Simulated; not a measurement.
# Neighbours in YSb, shell by shell

YSb, hexagonal, space group P6₃/mmc (No. 194), with a = 5.215 Å and c = 6.044 Å. The picture shows the structure after relaxing cell and atoms with PBEsol.

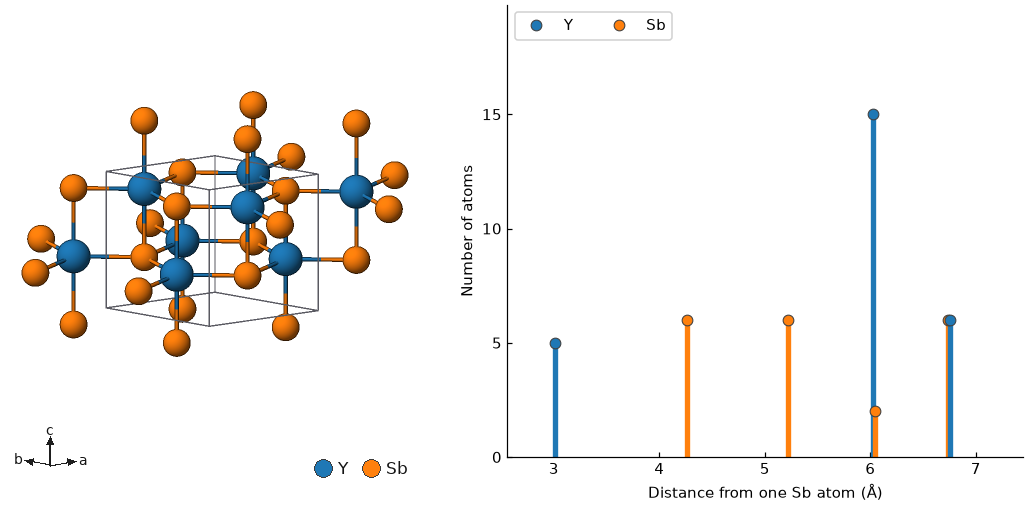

Counting outward from one Sb, the atoms come in shells: 5 Y at 3.02 Å, 6 Sb at 4.27 Å, 6 Sb at 5.22 Å and 15 Y at 6.03 Å. A pair distribution function has its peaks at these distances, each broadened by the atoms' motion. The nearest other Sb atoms lie 4.27 Å away, 1.41 times as far as the first shell.

| distance (Å) | element | atoms |
| --- | --- | --- |
| 3.015 | Y | 5 |
| 4.266 | Sb | 6 |
| 5.215 | Sb | 6 |
| 6.026 | Y | 15 |
| 6.044 | Sb | 2 |
| 6.738 | Sb | 6 |
| 6.752 | Y | 6 |

This arrangement was built for the calculation; it isn't taken from a measured crystal.

Cost of the run (cell relaxation, PBEsol, YSb, 4 atoms, k-mesh 9×9×8, cutoff 1088.5 eV): 66 s of wall time on 4 threads of Arm Neoverse V1, shared host.
